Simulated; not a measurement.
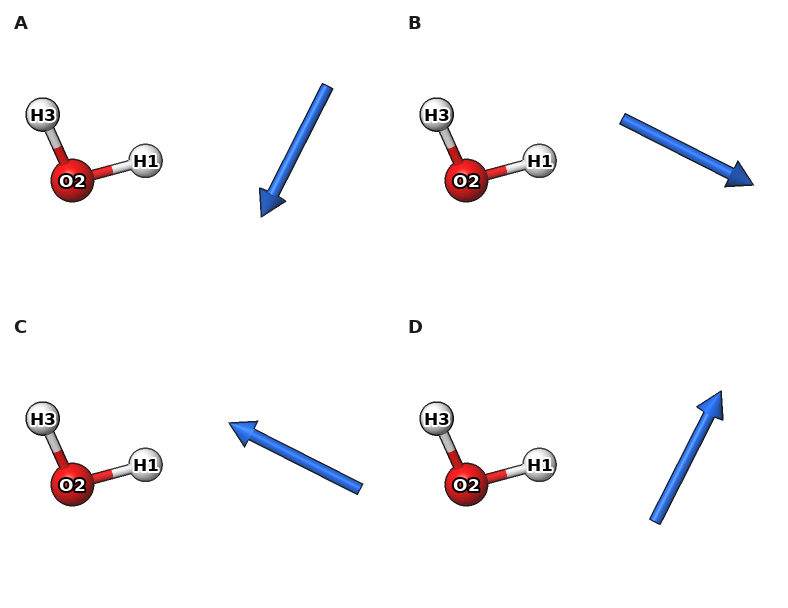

The same molecule four times, each with an arrow. The computed structure is the end point of a PBE0-D4/def2-TZVP optimisation. Level of theory: RKS PBE0-D4/def2-TZVP.

**Which arrow points along the dipole moment, from the negative to the positive end?**

D. The dipole moment is 2.07 D; it points from the side of O2 to the side of H1, H3 (the outermost atoms at the two ends).

Time and hardware: the PBE0-D4/def2-TZVP vibrational analysis behind this (3 atoms in its input) took 1.1 s of wall time on 2 threads of AMD EPYC 7R43. The host was shared with other jobs. The program was a development build.
